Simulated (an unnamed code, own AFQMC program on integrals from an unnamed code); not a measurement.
# Si₂H₃ (doublet): AFQMC on the coupled-cluster ladder at distance Si1–Si2 = 2.368 Å, cc-pVDZ, part 2 of 2

unnamed code, Gaussian basis, and an in-house AFQMC program on its integrals; all values are calculated; cc-pVDZ, frozen cores. Earlier steps stand in the parts before.

## 10. Phaseless AFQMC, CISD trial on UHF

It reads the integrals that the CCSD(T) run on this determinant wrote.

Command:

```console
afqmc ham --method phaseless --trial cisd --walkers 60 --populations 1 --least-time 40 --time-step 0.005 --steps-per-block 50 --equilibration-blocks 28 --max-blocks 300 --target-error 0.0004 --factor-cut 1e-05 --start spin_pure --seed 685 --release-times 0.24,0.51,0.99,1.62,2.4 --release-step 0.03 --release-every 4 --taylor-order 6
```

The log of the run:

```text
orbitals 41  electrons 6 5  factors 308 of 496
reference energy -579.52754845 Eh
CCSD correlation -0.20812721 Eh in 17 cycles, weight of the determinant in the CISD state 0.8030
energy of the start -579.722444 Eh
 block  time / (1/Eh)  mean weight  energy / Eh
     1     0.250  0.9991  -579.724342
     2     0.500  0.9973  -579.727106
     3     0.750  1.0014  -579.730808
     4     1.000  1.0005  -579.735431
     5     1.250  1.0026  -579.736982
     6     1.500  0.9993  -579.735413
     7     1.750  1.0023  -579.737837
     8     2.000  0.9995  -579.736584
     9     2.250  0.9994  -579.736445
    10     2.500  1.0011  -579.741761
    17     4.250  1.0023  -579.739942
    25     6.250  0.9977  -579.742742
    33     8.250  1.0016  -579.742389
    41    10.250  0.9994  -579.736156
    49    12.250  0.9996  -579.740438
    57    14.250  0.9993  -579.740672
    65    16.250  0.9994  -579.741929
    73    18.250  1.0013  -579.742645
    81    20.250  1.0005  -579.746666
    89    22.250  0.9995  -579.737923
    97    24.250  0.9996  -579.741230
   105    26.250  1.0022  -579.737483
   113    28.250  1.0005  -579.738579
   121    30.250  0.9990  -579.742616
   129    32.250  1.0006  -579.748453
   137    34.250  1.0005  -579.745179
   145    36.250  1.0004  -579.743147
   153    38.250  1.0000  -579.743880
   161    40.250  0.9959  -579.747830
   169    42.250  1.0016  -579.742128
   177    44.250  1.0029  -579.736566
   185    46.250  1.0002  -579.743928
   193    48.250  0.9998  -579.738552
   201    50.250  1.0019  -579.742089
   209    52.250  0.9975  -579.745896
   217    54.250  1.0002  -579.745083
   225    56.250  1.0007  -579.741897
   233    58.250  1.0004  -579.745069
   241    60.250  0.9997  -579.741636
   249    62.250  1.0018  -579.740016
   257    64.250  1.0023  -579.739945
   265    66.250  0.9998  -579.744014
   273    68.250  0.9997  -579.741457
   281    70.250  0.9995  -579.745909
   289    72.250  1.0001  -579.743822
   297    74.250  0.9997  -579.742754
   305    76.250  0.9998  -579.746856
   313    78.250  0.9981  -579.740320
   321    80.250  0.9983  -579.740629
blocks merged  error / Eh  count
     1  0.000230  300
     2  0.000296  150
     4  0.000376  75
     8  0.000419  37
    16  0.000405  18
    32  0.000316  9
released: time / (1/Eh)  energy / Eh  error  mean overlap
  0.24  -579.743267  0.000440  1.0054
  0.51  -579.743464  0.000421  0.9973
  0.99  -579.743455  0.000537  0.9822
  1.62  -579.744138  0.000684  0.9597
  2.40  -579.743505  0.000661  0.9618
energy -579.743193 +/- 0.000419 Eh
```

Energy -15775.6160 ± 0.0114 eV. Caveats: constraint bias not in the error.

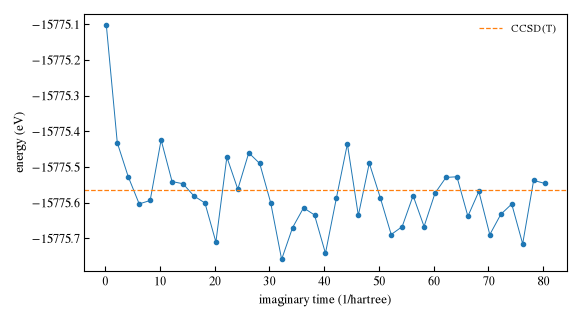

Block energies along the walk.

## 11. Phaseless AFQMC, single-determinant trial on UHF

It reads the integrals that the CCSD(T) run on this determinant wrote.

Command:

```console
afqmc ham --method phaseless --trial hf --walkers 120 --populations 1 --least-time 40 --time-step 0.005 --steps-per-block 20 --equilibration-blocks 112 --max-blocks 600 --target-error 0.0012000000000000001 --factor-cut 1e-05 --start spin_pure --seed 6321 --taylor-order 6
```

The log of the run:

```text
orbitals 41  electrons 6 5  factors 308 of 496
reference energy -579.52754845 Eh
CCSD correlation -0.20812721 Eh in 17 cycles, weight of the determinant in the CISD state 0.8030
energy of the start -579.529876 Eh
 block  time / (1/Eh)  mean weight  energy / Eh
     1     0.100  1.0013  -579.563638
     2     0.200  1.0008  -579.589991
     3     0.300  1.0013  -579.611741
     4     0.400  1.0011  -579.630949
     5     0.500  1.0011  -579.642823
     6     0.600  1.0011  -579.653728
     7     0.700  1.0012  -579.664428
     8     0.800  1.0018  -579.675504
     9     0.900  1.0005  -579.687325
    10     1.000  1.0003  -579.694838
    18     1.800  1.0006  -579.725285
    35     3.500  0.9995  -579.733099
    52     5.200  1.0012  -579.738872
    69     6.900  0.9985  -579.731329
    86     8.600  0.9990  -579.742379
   103    10.300  1.0010  -579.747534
   120    12.000  0.9993  -579.733433
   137    13.700  1.0010  -579.758483
   154    15.400  1.0013  -579.731101
   171    17.100  0.9992  -579.731686
   188    18.800  0.9986  -579.758550
   205    20.500  0.9998  -579.746835
   222    22.200  0.9978  -579.747320
   239    23.900  0.9984  -579.745163
   256    25.600  1.0006  -579.738764
   273    27.300  0.9993  -579.731541
   290    29.000  1.0003  -579.744046
   307    30.700  0.9997  -579.743033
   324    32.400  1.0010  -579.730991
   341    34.100  1.0022  -579.731808
   358    35.800  1.0018  -579.750618
   375    37.500  0.9992  -579.721007
   392    39.200  0.9986  -579.723948
   409    40.900  0.9982  -579.740312
   426    42.600  0.9996  -579.724758
   443    44.300  1.0001  -579.766060
   460    46.000  1.0004  -579.750895
   477    47.700  0.9988  -579.735183
   494    49.400  1.0014  -579.732744
   511    51.100  1.0002  -579.738728
   528    52.800  1.0004  -579.766562
   545    54.500  0.9980  -579.717253
   562    56.200  1.0015  -579.718667
   579    57.900  0.9988  -579.722944
   596    59.600  1.0017  -579.752028
   613    61.300  1.0000  -579.745326
   630    63.000  0.9997  -579.748358
   647    64.700  0.9989  -579.755843
   664    66.400  1.0007  -579.747989
   681    68.100  1.0004  -579.722791
   698    69.800  0.9988  -579.725540
blocks merged  error / Eh  count
     1  0.000497  600
     2  0.000675  300
     4  0.000895  150
     8  0.001158  75
    16  0.001435  37
    32  0.001400  18
    64  0.001606  9
energy -579.739786 +/- 0.001435 Eh
```

Hardware: 1 thread of AMD EPYC 9R45 (Zen 5), shared host.

Energy -15775.5232 ± 0.0390 eV. Caveats: constraint bias not in the error.

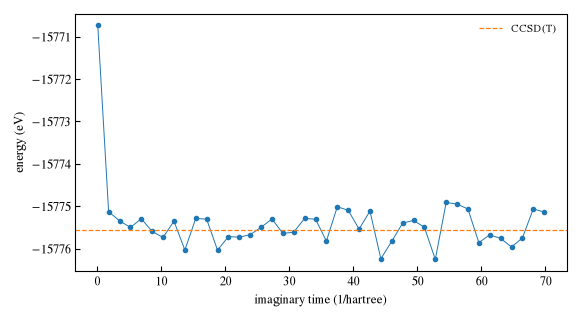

Block energies along the walk.

## 12. Free-projection AFQMC, CISD trial on UHF

It reads the integrals that the CCSD(T) run on this determinant wrote.

Command:

```console
afqmc ham --method free --trial cisd --walkers 60 --time-step 0.03 --max-blocks 80 --target-error 0.0004 --factor-cut 1e-05 --seed 1662 --times 0,0.21,0.42,0.81,1.2,1.8,2.4,3 --taylor-order 8
```

The log of the run:

```text
orbitals 41  electrons 6 5  factors 308 of 496
reference energy -579.52754845 Eh
CCSD correlation -0.20812721 Eh in 17 cycles, weight of the determinant in the CISD state 0.8030
repeat  energy at the last time / Eh  error
    10  -579.742950  0.001416
    20  -579.742618  0.000973
    30  -579.742380  0.000761
    40  -579.742684  0.000636
    50  -579.742549  0.000602
    60  -579.742084  0.000580
    70  -579.742433  0.000560
    80  -579.742245  0.000500
time / (1/Eh)  energy / Eh  error  mean overlap
  0.00  -579.735836  0.000181  1.2455
  0.21  -579.738125  0.000210  1.2441
  0.42  -579.739463  0.000221  1.2422
  0.81  -579.741027  0.000253  1.2433
  1.20  -579.741912  0.000270  1.2368
  1.80  -579.742820  0.000300  1.2219
  2.40  -579.742794  0.000388  1.2281
  3.00  -579.742245  0.000500  1.2341
energy -579.742245 +/- 0.000500 Eh
```

Hardware: 1 thread of AMD EPYC 9R45 (Zen 5), shared host.

Energy -15775.5902 ± 0.0136 eV. Caveats: remainder of the start not in the error; start is not spin pure.

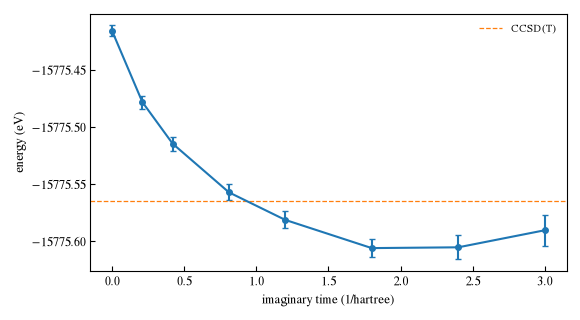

Energy against projection time, with error bars.

## 13. All levels side by side

On the UHF determinant, counted from CCSDT(Q) (a yardstick, not exact):

```tsv
level	energy (eV)	from CCSDT(Q) (kJ/mol)	statistical error (kJ/mol)
HF	-15769.7480	+565.5	
MP2	-15774.1033	+145.3	
CCSD	-15775.4114	+19.1	
CCSD(T)	-15775.5647	+4.3	
CCSDT(Q)	-15775.6089	0.0	
Phaseless AFQMC, CISD trial, step 0.005, 60 walkers	-15775.6160	-0.7	1.1
Phaseless AFQMC, single-determinant trial, step 0.005, 120 walkers	-15775.5232	+8.3	3.8
Free-projection AFQMC, CISD trial, step 0.03, 60 walkers	-15775.5902	+1.8	1.3
```

The functionals' totals stand on their own zeros and serve differences with other points: PBE -15792.818 eV; r2SCAN -15799.502 eV; PBE0 -15794.446 eV; B3LYP -15802.309 eV; wB97M-V -15799.683 eV; B2PLYP -15794.096 eV.

## 14. Results

The summary covers parts 1 to 2.

| quantity | value |
| --- | --- |
| CCSD(T) on UHF from CCSDT(Q) | +4.3 kJ/mol |
| Phaseless AFQMC, CISD trial on UHF from CCSDT(Q) | -0.7 ± 1.1 kJ/mol |
| Phaseless AFQMC, single-determinant trial on UHF from CCSDT(Q) | +8.3 ± 3.8 kJ/mol |
| Free-projection AFQMC, CISD trial on UHF from CCSDT(Q) | +1.8 ± 1.3 kJ/mol |

On UHF the phaseless walk with the CISD trial lies -0.7 kJ/mol from CCSDT(Q), within three error bars. Free projection has no constraint; at the last time it gives +1.8 ± 1.3 kJ/mol, and from a start that isn't spin pure other spins can mix in. Error bars are statistical and leave out the constraint, the time step and what remains of the start.
